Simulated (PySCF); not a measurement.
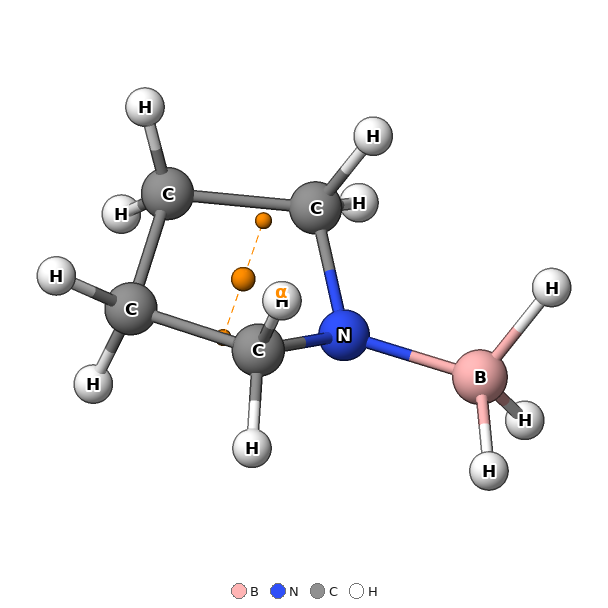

The small points mark where nucleus-independent chemical shifts (NICS) were computed: at the centre of each lettered ring and 1 Å above and below it. Charge −1, singlet. Geometry: a frame of a GFN2-xTB molecular-dynamics simulation, not a minimum. Method: GIAO PBE0/pcSseg-1 NMR shielding, non-relativistic, gas phase (PySCF 2.14.0).

Give NICS(0), NICS(1) and the out-of-plane component NICS(1)zz for each ring (means of the two sides).

| ring | members | NICS(0) | NICS(1) | NICS(1)zz |
| --- | --- | --- | --- | --- |
| α | C4N | −8.0 | −5.2 | −5.5 |

Values in ppm.

> What do the values say about the ring currents?

Ring α: weak, as in a non-aromatic ring. NICS is one index among several.

Run time: the PBE0/pcSseg-1 NMR shielding run behind this (17 atoms in its input) needed 66 s of wall time on one thread (processor not recorded).
